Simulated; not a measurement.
```sh
dft run in.yaml --threads 4 --pin off --events-out ev --progress --plain --max-ram 9574MiB
```

```yaml
crystal:
  periodic: [false, false, false]
  atoms:
    - {symbol: Al, position_ang: [-0.725486, 1.419048, 0.060232]}
    - {symbol: H, position_ang: [-0.716344, 1.214663, 1.630443]}
    - {symbol: H, position_ang: [0.188377, 2.459104, -0.708279]}
    - {symbol: N, position_ang: [-1.826220, 0.422480, -0.896117]}
    - {symbol: H, position_ang: [-2.450502, -0.271607, -0.517898]}
    - {symbol: H, position_ang: [-1.919897, 0.466668, -1.898016]}
basis:
  gaussian: {orbitals: def2-TZVPP}
hamiltonian: {xc: {name: B97M-V}}
```

What structure does this define?

The molecule is AlH4N. The point group is C2v. All atoms lie on one plane. Coordination: 1 Al trigonal planar; 1 N trigonal planar.

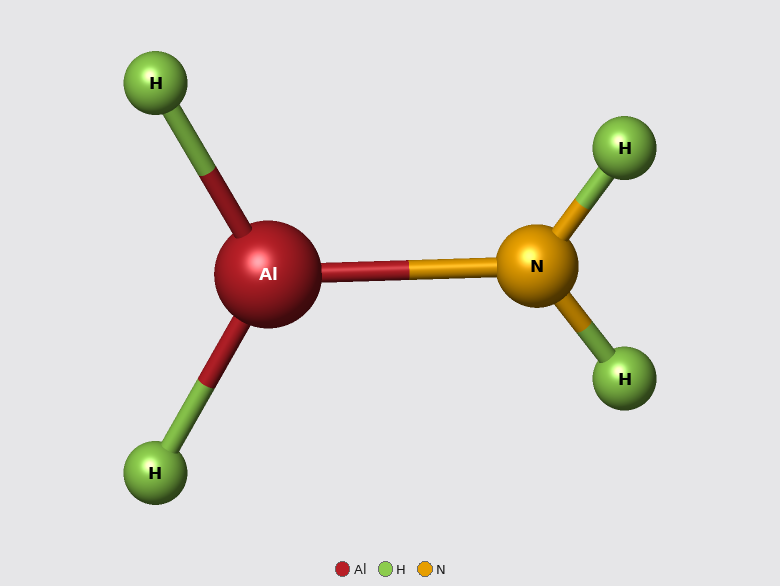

Cost: the B97M-V/def2-TZVPP run behind this (6 atoms in its input) needed 1.9 s of wall time on 4 threads of Arm Neoverse V2. The host was shared, and the program was a development build.
